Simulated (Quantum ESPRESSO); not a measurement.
# Electron bands of WSeS

A single layer of WSeS with a hexagonal cell, 3.3 Å from its lowest to its highest nuclei; a = 3.253 Å in the plane. These bands were taken from a PBE calculation by Quantum ESPRESSO (a plane-wave cutoff of 1415 eV). Dots are the computed points. Zero is the top of the valence band.

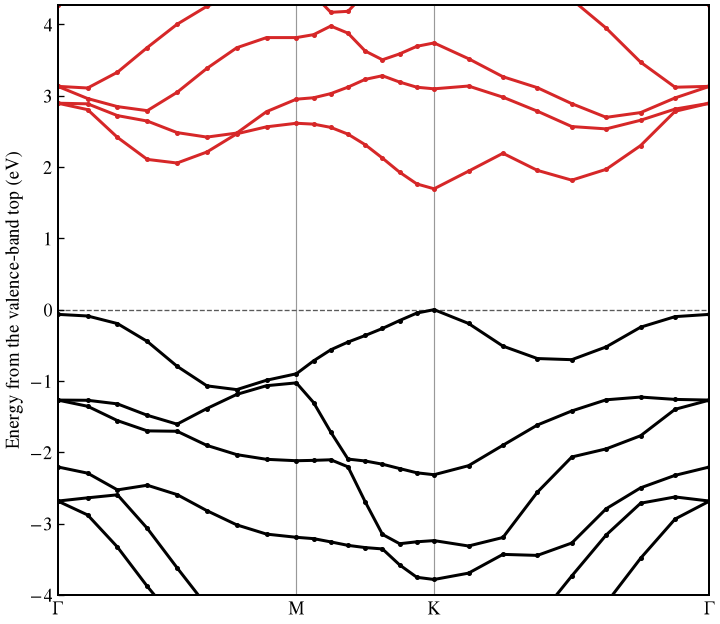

Both band edges lie at K on this path. The gap is 1.70 eV and direct on this path, to within 0.01 eV. PBE as a rule gives too small a gap, so the measured one is probably larger. Spin–orbit coupling is left out.

| point | highest filled (eV) | lowest empty (eV) | difference (eV) |
| --- | --- | --- | --- |
| Γ | −0.07 | 2.90 | 2.96 |
| M | −0.90 | 2.61 | 3.51 |
| K | 0.00 | 1.70 | 1.70 |

Measured cost of this study's runs, whether or not they are used above (Quantum ESPRESSO's pw.x, PBE, WSeS, 3 atoms, cutoff 104 Ry), all on 8 MPI ranks of Arm Neoverse V2, shared host:

| run | k-mesh | wall time |
| --- | --- | --- |
| SCF | 12×12×1 | 29 s |
| bands at fixed density | – | 12 s |

Each time is that of one step. Some steps read the files of earlier runs, which need not all be listed here.

[This study's Quantum ESPRESSO runs used version 7.5.]
